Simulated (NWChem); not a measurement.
SiH3Cl: single-point calculation

- system: SiH3Cl
- method: CCSD(T)/aug-cc-pVDZ, RHF (NWChem 7.3.0)

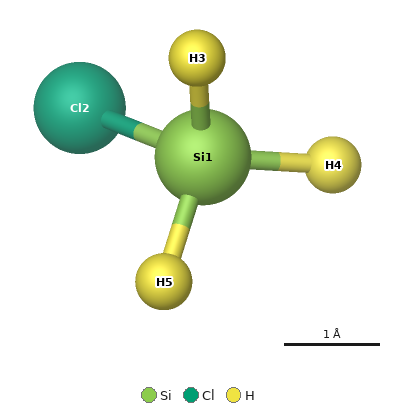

Fig. 1: The structure (ball-and-stick view, seen at a tilt; atoms are numbered from 1 in the order of the input).

### The input
```
start clh3si
memory stack 880 mb heap 220 mb global 1100 mb
charge 0

geometry units angstroms noautosym nocenter noautoz
  Si    -1.753560    -2.095800    -3.070070
  Cl    -0.341520    -1.987440    -1.583010
  H     -2.526350    -3.346730    -2.894640
  H     -1.059960    -2.096750    -4.378290
  H     -2.644860    -0.918560    -2.959210
end

basis spherical bse
  * library aug-cc-pVDZ
end

scf
  thresh 1e-08
  maxiter 80
  noprint "final vectors analysis"
end

ccsd
  freeze core 10
  maxiter 60
end

task ccsd(t) energy
```

Hardware: 1 thread of Intel Xeon (Granite Rapids), 16 GiB of memory available, shared host.

Launched with:
```bash
nwchem clh3si.nw > clh3si.out
```

### The program's output
```
Northwest Computational Chemistry Package (NWChem) 7.3.0
             --------------------------------------------------------

           Job information
           ---------------

    nwchem branch   = 7.3.0
    use scalapack   = T
    input           = clh3si.nw
    prefix          = clh3si.
    data base       = ./clh3si.db
    status          = startup
    nproc           =        1

           Memory information
           ------------------

    heap     =     28835838 doubles =      220.0 Mbytes
    stack    =    115343355 doubles =      880.0 Mbytes
    global   =    144179200 doubles =     1100.0 Mbytes (distinct from heap & stack)
    total    =    288358393 doubles =     2200.0 Mbytes
    verify   = yes
    hardfail = no

           Directory information
           ---------------------

  0 permanent = .
  0 scratch   = .

                                NWChem Input Module
                                -------------------

 Scaling coordinates for geometry "geometry" by  1.889725989
 (inverse scale =  0.529177249)

                             Geometry "geometry" -> ""
                             -------------------------

 Output coordinates in angstroms (scale by  1.889725989 to convert to a.u.)

  No.       Tag          Charge          X              Y              Z
 ---- ---------------- ---------- -------------- -------------- --------------
    1 Si                  14.0000    -1.75356000    -2.09580000    -3.07007000
    2 Cl                  17.0000    -0.34152000    -1.98744000    -1.58301000
    3 H                    1.0000    -2.52635000    -3.34673000    -2.89464000
    4 H                    1.0000    -1.05996000    -2.09675000    -4.37829000
    5 H                    1.0000    -2.64486000    -0.91856000    -2.95921000

      Atomic Mass
      -----------

      Si                27.976930
      Cl                34.968850
      H                  1.007825

 Effective nuclear repulsion energy (a.u.)      86.3374334749

            Nuclear Dipole moment (a.u.)
            ----------------------------
        X                 Y               Z
 ---------------- ---------------- ----------------
   -69.1391212853  -131.3165298231  -151.4129531295

            XYZ format geometry
            -------------------
     5
 geometry
 Si                   -1.75356000    -2.09580000    -3.07007000
 Cl                   -0.34152000    -1.98744000    -1.58301000
 H                    -2.52635000    -3.34673000    -2.89464000
 H                    -1.05996000    -2.09675000    -4.37829000
 H                    -2.64486000    -0.91856000    -2.95921000

 ==============================================================================
                                internuclear distances
 ------------------------------------------------------------------------------
       center one      |      center two      | atomic units |  angstroms
 ------------------------------------------------------------------------------
    2 Cl               |   1 Si               |     3.88059  |     2.05352
    3 H                |   1 Si               |     2.79833  |     1.48081
    4 H                |   1 Si               |     2.79815  |     1.48072
    5 H                |   1 Si               |     2.79820  |     1.48074
 ------------------------------------------------------------------------------
                         number of included internuclear distances:          4
 ==============================================================================

 ==============================================================================
                                 internuclear angles
 ------------------------------------------------------------------------------
        center 1       |       center 2       |       center 3       |  degrees
 ------------------------------------------------------------------------------
    2 Cl               |   1 Si               |   3 H                |   108.52
    2 Cl               |   1 Si               |   4 H                |   108.53
    2 Cl               |   1 Si               |   5 H                |   108.53
    3 H                |   1 Si               |   4 H                |   110.40
    3 H                |   1 Si               |   5 H                |   110.40
    4 H                |   1 Si               |   5 H                |   110.40
 ------------------------------------------------------------------------------
                            number of included internuclear angles:          6
 ==============================================================================

 Summary of "ao basis" -> "" (spherical)
 ------------------------------------------------------------------------------
       Tag                 Description            Shells   Functions and Types
 ---------------- ------------------------------  ------  ---------------------
 *                        aug-cc-pVDZ                 on all atoms

                      Basis "ao basis" -> "ao basis" (spherical)
                      -----
  [basis functions not shown]

 Summary of "ao basis" -> "ao basis" (spherical)
 ------------------------------------------------------------------------------
       Tag                 Description            Shells   Functions and Types
 ---------------- ------------------------------  ------  ---------------------
 Si                       aug-cc-pVDZ               11       27   5s4p2d
 Cl                       aug-cc-pVDZ               11       27   5s4p2d
 H                        aug-cc-pVDZ                5        9   3s2p

                                 NWChem SCF Module
                                 -----------------

  ao basis        = "ao basis"
  functions       =    81
  atoms           =     5
  closed shells   =    17
  open shells     =     0
  charge          =   0.00
  wavefunction    = RHF
  input vectors   = atomic
  output vectors  = ./clh3si.movecs
  use symmetry    = F
  symmetry adapt  = F

 Summary of "ao basis" -> "ao basis" (spherical)
 ------------------------------------------------------------------------------
       Tag                 Description            Shells   Functions and Types
 ---------------- ------------------------------  ------  ---------------------
 Si                       aug-cc-pVDZ               11       27   5s4p2d
 Cl                       aug-cc-pVDZ               11       27   5s4p2d
 H                        aug-cc-pVDZ                5        9   3s2p

 Forming initial guess at       0.0s

      Superposition of Atomic Density Guess
      -------------------------------------

 Sum of atomic energies:        -749.81011205

      Non-variational initial energy
      ------------------------------

 Total energy =    -750.257156
 1-e energy   =   -1208.608102
 2-e energy   =     372.013513
 HOMO         =      -0.391976
 LUMO         =       0.020044

 Starting SCF solution at       0.9s

 ----------------------------------------------
         Quadratically convergent ROHF

 Convergence threshold     :          1.000E-08
 Maximum no. of iterations :           80
 Final Fock-matrix accuracy:          1.000E-10
 ----------------------------------------------

              iter       energy          gnorm     gmax       time
             ----- ------------------- --------- --------- --------
                 1     -750.1995370569  4.79D-01  1.39D-01      2.2
                 2     -750.2226913217  1.68D-01  4.36D-02      3.4
                 3     -750.2255370393  4.90D-03  1.36D-03      6.9
                 4     -750.2255405212  2.37D-05  4.26D-06     12.9
                 5     -750.2255405213  1.05D-09  4.00D-10     22.4

       Final RHF  results
       ------------------

         Total SCF energy =   -750.225540521315
      One-electron energy =  -1209.798357278309
      Two-electron energy =    373.235383282104
 Nuclear repulsion energy =     86.337433474890

        Time for solution =     21.5s

             Final eigenvalues
             -----------------

              1
    1 -104.8287
    2  -68.8368
    3  -10.5573
    4   -8.0246
    5   -8.0220
    6   -8.0220
    7   -6.1805
    8   -4.2877
    9   -4.2861
   10   -4.2861
   11   -1.1020
   12   -0.7349
   13   -0.5307
   14   -0.5307
   15   -0.5307
   16   -0.4514
   17   -0.4514
   18    0.0384
   19    0.0501
   20    0.0593
   21    0.0593
   22    0.0881
   23    0.0881
   24    0.1176
   25    0.1520
   26    0.1602
   27    0.1602

 center of mass
 --------------
 x =  -1.92732216 y =  -3.85409812 z =  -4.34150269

 moments of inertia (a.u.)
 ------------------
         153.160897567333          -9.077026425777        -124.562134269355
          -9.077026425777         270.741870292243          -9.559071600931
        -124.562134269355          -9.559071600931         140.259489301215

  Mulliken analysis of the total density
  --------------------------------------

    Atom       Charge   Shell Charges
 -----------   ------   -------------------------------------------------------
    1 Si  14    13.26   2.00  2.02  0.74  0.16 -0.08  6.00  1.40  0.67  0.00  0.32  0.03
    2 Cl  17    17.53   2.00  2.02  0.91  1.03  0.08  6.00  3.06  2.34  0.06  0.02  0.01
    3 H    1     1.07   0.73  0.30  0.01  0.01  0.02
    4 H    1     1.07   0.73  0.30  0.01  0.01  0.02
    5 H    1     1.07   0.73  0.30  0.01  0.01  0.02

       Multipole analysis of the density wrt the origin
       ------------------------------------------------

     L   x y z        total         open         nuclear
     -   - - -        -----         ----         -------
     0   0 0 0     -0.000000      0.000000     34.000000

     1   1 0 0     -0.418780      0.000000    -69.139121
     1   0 1 0     -0.032062      0.000000   -131.316530
     1   0 0 1     -0.441088      0.000000   -151.412953

     2   2 0 0    -19.125612      0.000000    212.598571
     2   1 1 0      1.699179      0.000000    271.748204
     2   1 0 1      2.991764      0.000000    372.607751
     2   0 2 0    -20.798090      0.000000    518.099308
     2   0 1 1      1.863899      0.000000    589.760713
     2   0 0 2    -16.876136      0.000000    752.996608

                   Four-Index Transformation
                   -------------------------
          Number of basis functions:             81
          Number of shells:                      37
          Number of occupied orbitals:           17
          Number of occ. correlated orbitals:     7
          Block length:                          16
          Superscript MO index range:     11 -   17
          Subscript MO index range:       11 -   81
          MO coefficients read from:  ./clh3si.movecs
          Number of operator matrices in core:   56
          Half-transformed integrals produced

     Pass:    1     Index range:   11  -   17     Time:      3.72
 ------------------------------------------
 MP2 Energy (coupled cluster initial guess)
 ------------------------------------------
 Reference energy:           -750.225540521315111
 MP2 Corr. energy:             -0.256497257742952
 Total MP2 energy:           -750.482037779058032

 ****************************************************************************
              the segmented parallel ccsd program:    1 nodes
 ****************************************************************************

 level of theory    ccsd(t)
 number of core        10
 number of occupied     7
 number of virtual     64
 number of deleted      0
 total functions       81
 number of shells      37
 basis label          566

   ***** ccsd parameters *****
   iprt   =     0
   convi  =  0.100E-05
   maxit  =    60
   mxvec  =     5
 memory            144168812
  Using  1 OpenMP thread(s) in CCSD
  Failed reading restart vector from ./clh3si.t2
  Using MP2 initial guess vector

 iter     correlation     delta       rms       T2     Non-T2      Main
             energy      energy      error      ampl     ampl      Block
                                                time     time      time
   1     -0.2826504746 -2.827D-01  8.668D-02     4.72     0.00     4.66
   2     -0.2892753395 -6.625D-03  5.790D-02     4.70     0.00     4.65
   3     -0.2914619569 -2.187D-03  1.378D-02     4.71     0.00     4.66
   4     -0.2918929628 -4.310D-04  2.190D-03     4.72     0.00     4.67
   5     -0.2919280275 -3.506D-05  1.738D-03     4.71     0.00     4.66
   6     -0.2919177194  1.031D-05  8.230D-05     4.83     0.00     4.78
   7     -0.2919172308  4.886D-07  1.174D-04     4.72     0.00     4.67
   8     -0.2919159606  1.270D-06  1.213D-05     4.73     0.00     4.68
   9     -0.2919164916 -5.310D-07  8.822D-06     4.74     0.00     4.69
  10     -0.2919166585 -1.669D-07  6.151D-07     4.78     0.00     4.72
                  *************converged*************

 -----------
 CCSD Energy
 -----------
 Reference energy:            -750.225540521315111
 CCSD corr. energy:             -0.291916658538677
 Total CCSD energy:           -750.517457179853750

 --------------------------------
 Spin Component Scaled (SCS) CCSD
 --------------------------------
 Same spin contribution:                 -0.053792887975143
 Same spin scaling factor:                1.130000000000000
 Opposite spin contribution:             -0.238123770563534
 Opposite spin scaling fact.:             1.270000000000000
 SCS-CCSD correlation energy:            -0.363203152027600
 Total SCS-CCSD energy:                -750.588743673342719
 memory            144168812

*********triples calculation*********

nkpass=    1; nvpass=    1; memdrv=         157120; memtrn=         939568; memavail=      144168348
 memory available/node                      144168348
 total number of virtual orbitals        64
 number of virtuals per integral pass    64
 number of integral evaluations           1
 number of occupied per triples pass      7
 number of triples passes                 1

 commencing integral evaluation        1 at          51.13
  symmetry use  F
 commencing triples evaluation - blocking       1
 Time for integral evaluation pass     1        4.80
 Time for triples evaluation pass      1        1.93

 pseudo-e(mp4)  -0.73554998383169E-02
 pseudo-e(mp5)   0.14449359129641E-03
        e(t)    -0.72110062470205E-02

 --------------
 CCSD(T) Energy
 --------------
 Reference energy:                    -750.225540521315111

 CCSD corr. energy:                     -0.291916658538677
 T(CCSD) corr. energy:                  -0.007355499838317
 Total CCSD+T(CCSD) energy:           -750.524812679692104

 CCSD corr. energy:                     -0.291916658538677
 (T) corr. energy:                      -0.007211006247020
 Total CCSD(T) energy:                -750.524668186100826

 routine      calls  cpu(0)   cpu-min  cpu-ave  cpu-max   i/o
 aoccsd          1     0.00     0.00     0.00     0.00    0.00
 iterdrv         1     0.01     0.01     0.01     0.01    0.00
 pampt          10     0.03     0.03     0.03     0.03    0.00
 t2pm           10     0.06     0.06     0.06     0.06    0.00
 sxy            10     0.36     0.36     0.36     0.36    0.00
 ints      4942090    42.52    42.52    42.52    42.52    0.00
 t2eri        7030     2.78     2.78     2.78     2.78    0.00
 idx2         7030     0.63     0.63     0.63     0.63    0.00
 idx34          10     0.04     0.04     0.04     0.04    0.00
 ht2pm          10     0.08     0.08     0.08     0.08    0.00
 itm            10     0.37     0.37     0.37     0.37    0.00
 pdiis          10     0.01     0.01     0.01     0.01    0.00
 triples         1     0.00     0.00     0.00     0.00    0.00
 rdtrpo          1     0.00     0.00     0.00     0.00    0.00
 trpmos          1     4.80     4.80     4.80     4.80    0.00
 trpdrv          1     0.16     0.16     0.16     0.16    0.00
 dovvv       25088     1.12     1.12     1.12     1.12    0.00
 doooo       25088     0.17     0.17     0.17     0.17    0.00
 tengy       21952     0.47     0.47     0.47     0.47    0.00
 Total                53.62    53.62    53.62    53.62    0.00

 Task  times  cpu:       80.3s     wall:       80.3s
 Total times  cpu:       80.3s     wall:       80.3s
```

### Summary

| quantity | value |
| --- | --- |
| outcome | converged |
| total energy | −750.524668 hartree |
| SCF energy | −750.225541 hartree |
| MP2 energy | −750.482038 hartree |
| CCSD energy | −750.517457 hartree |
| correlation energy | −0.299128 hartree |
| (T) correction | −0.007211 hartree |
| basis functions | 81 |
| wall time | 81 s |
| peak memory | 0.16 GiB |
